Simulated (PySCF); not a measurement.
# Run report: V, atomic calculation

- system: V, configuration 1s2 2s2 2p6 3s2 3p6 3d3 4s1 5s1, multiplicity 6.
- method: unrestricted TPSSh, def2-QZVPPD, non-relativistic, point nucleus (PySCF)

## Input file
```python
from pyscf import gto, scf, dft, mp, cc
import basis_set_exchange as bse
mol = gto.M(atom="V 0 0 0", charge=0, spin=5, symmetry="D2h",
            basis=gto.basis.parse(bse.get_basis("def2-QZVPPD", elements=["V"], fmt="nwchem")))
mf = dft.UKS(mol, xc="TPSSH")
mf.irrep_nelec = {'Ag': (5, 3), 'B1g': (1, 0), 'B2g': (1, 0), 'B3g': (1, 0), 'B1u': (2, 2), 'B2u': (2, 2), 'B3u': (2, 2)}
mf.kernel()
```

The script is an equivalent of what the driver set up; the driver started from orbitals of its own, so the log can be shorter than this script's would be, and it computed the properties (radii, ⟨L²⟩, response) afterwards. It held the occupations shell by shell, which the script's counts by irreducible representation don't always enforce.

Hardware: 1 CPU thread, shared host.

## Log (extracts)
```
damping factor = 0
level_shift factor = 0
DIIS = <class 'pyscf.scf.diis.CDIIS'>
diis_start_cycle = 1
diis_space = 10
diis_damp = 0
SCF conv_tol = 1e-09
SCF conv_tol_grad = None
number electrons alpha = 14  beta = 9
XC functionals = TPSSH
    V. N. Staroverov, G. E. Scuseria, J. Tao, and J. P. Perdew.,  J. Chem. Phys. 119, 12129 (2003)
cycle= 1 E= -943.75278884306  delta_E= -0.00843  |g|= 0.0216  |ddm|= 0.95
cycle= 2 E= -943.752835522323  delta_E= -4.67e-05  |g|= 0.0168  |ddm|= 0.33
cycle= 3 E= -943.752913647737  delta_E= -7.81e-05  |g|= 0.00224  |ddm|= 0.0285
cycle= 4 E= -943.75291505649  delta_E= -1.41e-06  |g|= 4.97e-05  |ddm|= 0.0247
cycle= 5 E= -943.752915058451  delta_E= -1.96e-09  |g|= 5.92e-06  |ddm|= 0.00238
cycle= 6 E= -943.752915058461  delta_E= -1.05e-11  |g|= 7.7e-08  |ddm|= 0.000141
converged SCF energy = -943.752915058461  <S^2> = 8.7506752  2S+1 = 6.0002251
```

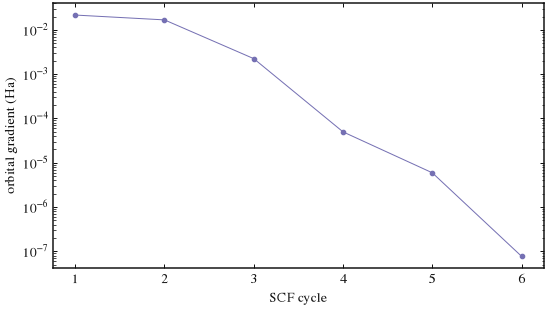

Fig. 1: Convergence: orbital gradient against the SCF cycle. The residual falls at every step. It goes from 0.022 to 7.7×10⁻⁸ in 6 steps.

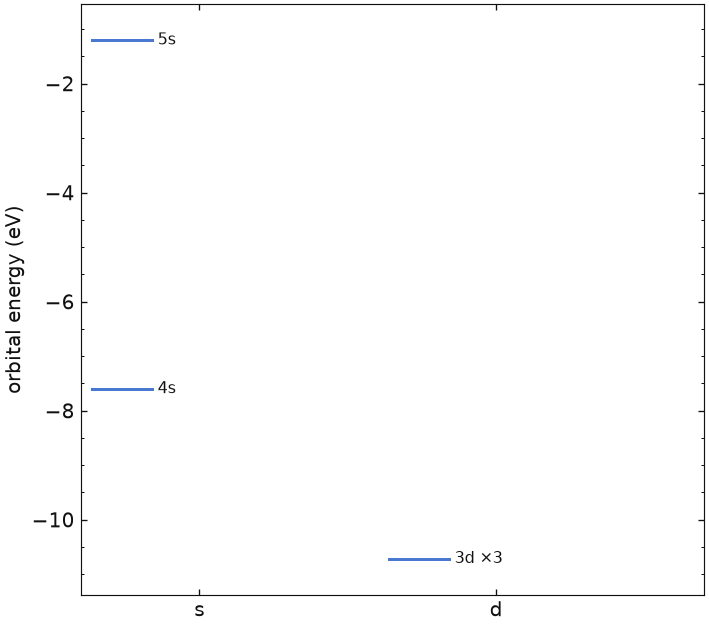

Fig. 2: Orbital energies of the mean field, from the top down to −10.7 eV, by angular momentum, α spin at the left of each column and β at the right; ×n counts the orbitals under one label. Empty levels that the record names by l alone aren't drawn. The highest filled orbital is 5s α at −1.21 eV, the lowest empty one d α at −7.54 eV.

## Results in brief

- outcome: converged
- total energy: −943.752915 hartree
- kinetic energy: 942.390499 hartree
- ⟨S²⟩: 8.751
- ⟨L²⟩: 12.01
- SCF iterations: 6
- CPU time: 1.7 min (integrals apart)

## Notes

The driver held the occupations shell by shell, and empty d and p levels lie below the filled 5s. The script shown fixes the counts by irreducible representation only, so by itself it can fall to another configuration. This is not the ground configuration of the species. Limits: unstable response matrix: no polarizability.
